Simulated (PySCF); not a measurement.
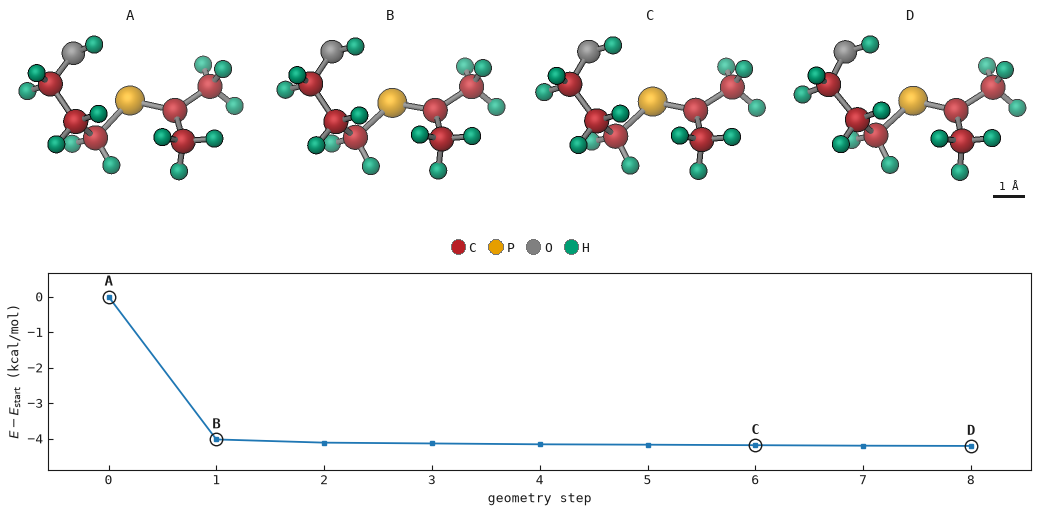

Frames of a relaxation of C6H13OP, marked on the history of the run. A ball-and-stick model, seen at a tilt.

The start comes from GFN2-xTB. Its atoms were then displaced at random by about 0.01 Å.

Computed with PySCF, PBE0-D3(BJ)/def2-SVP geometry optimisation, gas phase. 

Question: What happens along the run?

Answer: The largest move after the best rigid fit is that of an H atom, 0.30 Å. By element the largest moves are H 0.30 Å, O 0.27 Å, P 0.13 Å, C 0.11 Å. Near-neighbour distances that change, for instance: C–H 1.073 → 1.102 Å, C–P 1.711 → 1.687 Å, C–C 1.479 → 1.501 Å, C–C 1.537 → 1.520 Å. Among the angles between lasting bonds that change: H–C–H 110.9° → 106.5°, P–C–C 112.2° → 115.2°, H–C–H 109.3° → 106.3°. Over 8 geometry steps the energy falls by 4.21 kcal/mol. Cost: 2.2 min on 1 thread of Intel(R) Xeon(R) Platinum 8375C CPU @ 2.90GHz, on a shared host. From step 0 to 1: the P atom moves most (0.16 Å), energy −4.02 kcal/mol. From step 1 to 6: an H atom moves most (0.13 Å), energy −0.16 kcal/mol. From step 6 to 8: an H atom moves most (0.17 Å), energy −0.02 kcal/mol.
